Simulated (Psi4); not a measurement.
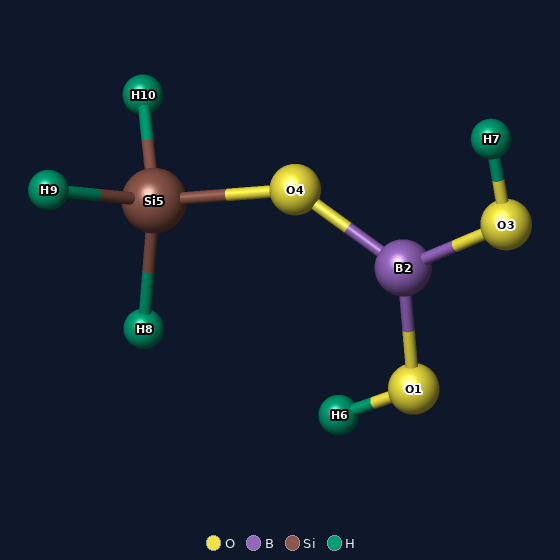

The molecule: BSiH₅O₃, SMILES OB(O)O[SiH3].

Unscaled harmonic wavenumbers and double-harmonic intensities, PBE0/def2-TZVP (dispersion D4) in Psi4 1.11, at a geometry relaxed at this level, isolated molecule. Modes within 2 cm⁻¹ of each other count as one line, with their intensities summed.

> Predict the infrared spectrum.

The most intense lines lie at 1406.4 cm⁻¹ (811.0 km/mol), 981.3 cm⁻¹ (409.6 km/mol) and 1469.9 cm⁻¹ (334.3 km/mol). It has no imaginary mode, so it is a minimum.

| cm⁻¹ | km/mol |
| --- | --- |
| 65.9 | 0.9 |
| 89.8 | 0.0 |
| 130.7 | 1.0 |
| 389.3 | 3.8 |
| 458.6 | 1.5 |
| 469.5 | 18.5 |
| 545.3 | 154.4 |
| 672.5 | 59.0 |
| 689.4 | 33.2 |
| 726.0 | 72.9 |
| 759.8 | 97.8 |
| 947.0 | 78.7 |
| 958.4 | 80.2 |
| 981.3 (×2) | 409.6 |
| 1011.8 | 189.2 |
| 1103.7 | 19.7 |
| 1406.4 | 811.0 |
| 1469.9 | 334.3 |
| 2186.6 | 125.5 |
| 2248.1 (×2) | 196.9 |
| 3900.7 | 64.7 |
| 3914.5 | 78.3 |

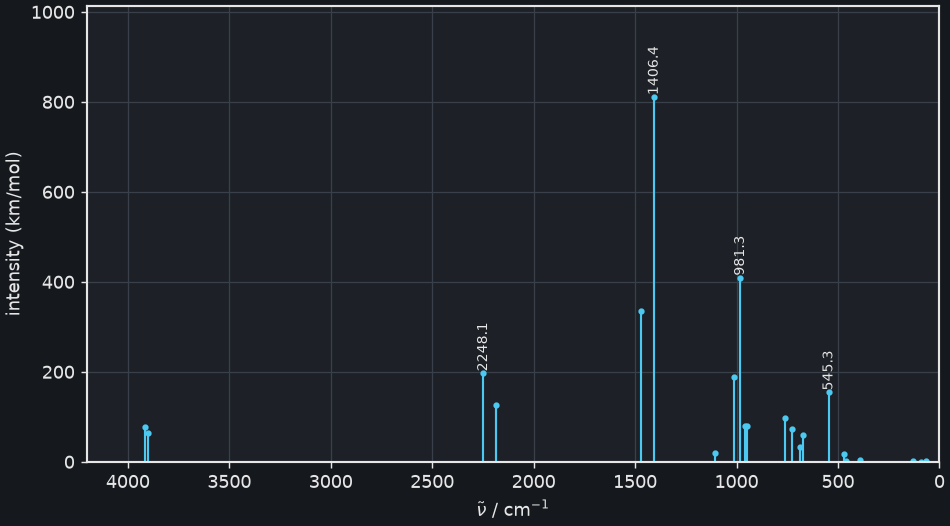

Caveats: one conformer of a flexible molecule.
